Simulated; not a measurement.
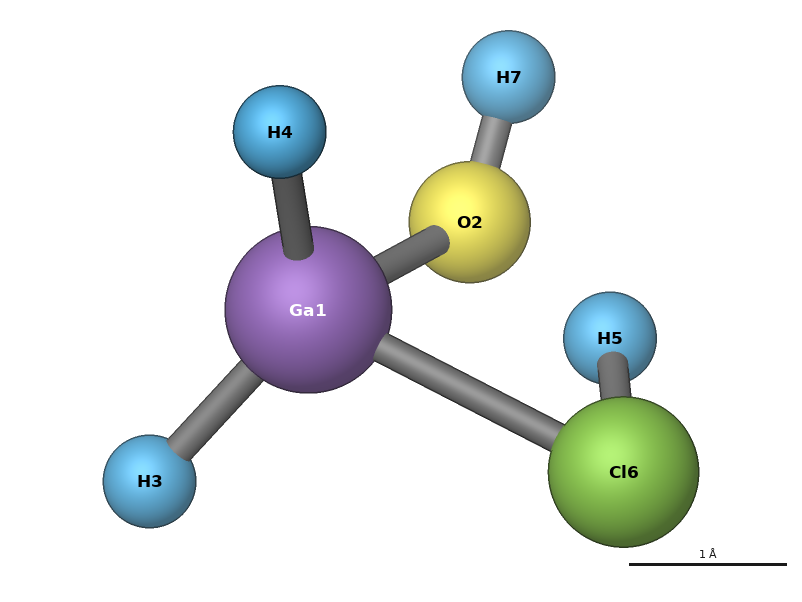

Simulated data, not a measurement (program: the program).

The view is orthographic, and the bar gives the scale. Geometry: start.

Write Cartesian coordinates in Å in the frame of the picture: x to the right, y up, z towards the viewer, origin at the mean of the atomic positions.

```xyz
7
ClGaH4O
Ga  -0.72  -0.12   0.39
O    0.31   0.44  -1.05
H   -1.74  -1.22  -0.05
H   -0.91   1.01   1.45
H    1.21  -0.31  -0.39
Cl   1.29  -1.16   0.80
H    0.56   1.36  -1.13
```

The PBE0-D4/def2-SVP run behind this (7 atoms in its input) took 48 s (wall time) on 2 threads of Arm Neoverse V1. The host was shared with other jobs. The program was a development build.
